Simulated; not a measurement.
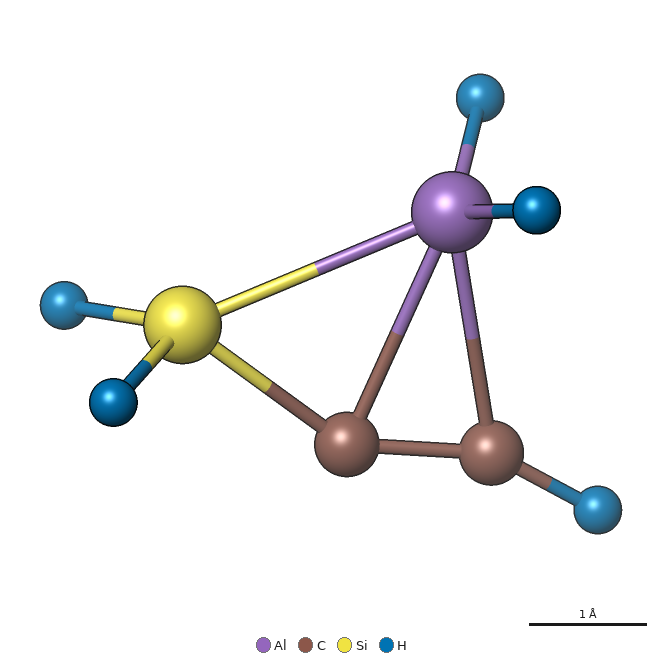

The picture shows the input geometry.

Input:

```yaml
crystal:
  periodic: [false, false, false]
  atoms:
    - {symbol: Al, position_ang: [-0.842233, 1.293411, -0.514444]}
    - {symbol: C, position_ang: [1.171771, 0.487363, -1.063631]}
    - {symbol: C, position_ang: [0.650829, -0.380714, -0.306578]}
    - {symbol: Si, position_ang: [-0.805601, -0.887471, 0.715300]}
    - {symbol: H, position_ang: [-1.696052, 1.247039, -1.862424]}
    - {symbol: H, position_ang: [-0.549192, 2.553581, 0.420459]}
    - {symbol: H, position_ang: [-1.368932, -2.168303, 0.170522]}
    - {symbol: H, position_ang: [1.955339, 0.905512, -1.695090]}
    - {symbol: H, position_ang: [-0.375682, -1.033683, 2.146668]}
basis:
  gaussian: {orbitals: def2-TZVP}
hamiltonian: {xc: pbe0, dispersion: d4}
relax: {f_tol: 0.005, max_steps: 200}
```

Command:

```sh
dft run in.yaml --threads 2 --pin off --events-out ev --progress --plain --max-ram 4352MiB
```

Output (its end):

```
mean field -16619.70530181 eV, -610.7629046006 hartree, gradient 5.6e-5 eV, S^2 0.000000; 1 other end points of the search recorded, 0 dependent functions left out
the calculation of the forces begins
reference -16619.70533881 eV, -610.7629059604 hartree; 22, 22 occupied and 144, 144 virtual orbitals, 1127 factors
Total energy: -16619.88080075 eV, -610.7693540676 hartree
Atom 0 at    -0.894288     1.273037    -0.476438 Å, force     0.000839    -0.000387    -0.000251 eV/Å
Atom 1 at     1.200582     0.433898    -1.047581 Å, force    -0.001076     0.000823    -0.000020 eV/Å
Atom 2 at     0.642876    -0.374566    -0.304510 Å, force    -0.000124    -0.000249     0.000041 eV/Å
Atom 3 at    -0.814779    -0.875193     0.713838 Å, force     0.000165     0.000397    -0.000312 eV/Å
Atom 4 at    -1.654716     1.264502    -1.864654 Å, force     0.000164     0.000130     0.000112 eV/Å
Atom 5 at    -0.526854     2.551275     0.381792 Å, force    -0.000027    -0.000122    -0.000131 eV/Å
Atom 6 at    -1.344004    -2.151497     0.174000 Å, force     0.000037    -0.000223    -0.000044 eV/Å
Atom 7 at     1.899230     0.933395    -1.684533 Å, force    -0.000143    -0.000386     0.000423 eV/Å
Atom 8 at    -0.367800    -1.038115     2.118869 Å, force     0.000163     0.000016     0.000181 eV/Å
Dipole moment:     0.237162    -0.111655    -0.055114 e Å
```

The PBE0-D4/def2-TZVP run behind this (9 atoms in its input) needed 46 s of wall time on 2 threads of Arm Neoverse V2. The host was shared, so the time is rough. The program was a development build.
